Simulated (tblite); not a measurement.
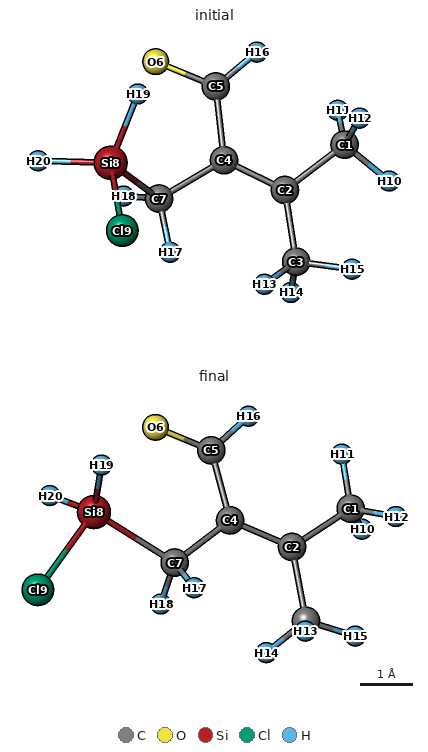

The structure of C6H11ClOSi before (top) and after (bottom) a relaxation, at one scale.

The picture is a ball-and-stick view, seen at a tilt.

These are results of GFN2-xTB geometry optimisation, gas phase in tblite, not measurements. 

**Summarise the run.**

The atom that moves furthest after the best rigid fit is Cl9 (1.97 Å). Largest moves by element: Cl 1.97 Å, H 1.49 Å, C 0.74 Å, O 0.70 Å, Si 0.54 Å. Among the contacts that change: O6–Si8 2.980 → 2.273 Å, C5–Si8 3.247 → 2.897 Å, C5–O6 1.272 → 1.220 Å, C1–H10 1.141 → 1.091 Å. Among the angles between lasting bonds that change: C1–C2–C4 116.0° → 125.9°, Cl9–Si8–H19 110.3° → 100.6°, C7–Si8–Cl9 108.1° → 99.0°. Among other motions, groups turn about C7–Si8 by about 70°, C4–C7 by about 55°, C1–C2 by about 50°. The energy falls by 19.9 kcal/mol in 164 geometry steps.

Run time: a run of the GFN2-xTB geometry optimisation behind this (20 atoms in its input) needed 2.3 s of wall time on one thread of Intel Xeon at 2.7 GHz, with a peak memory of 0.18 GiB. The host was shared with other jobs.
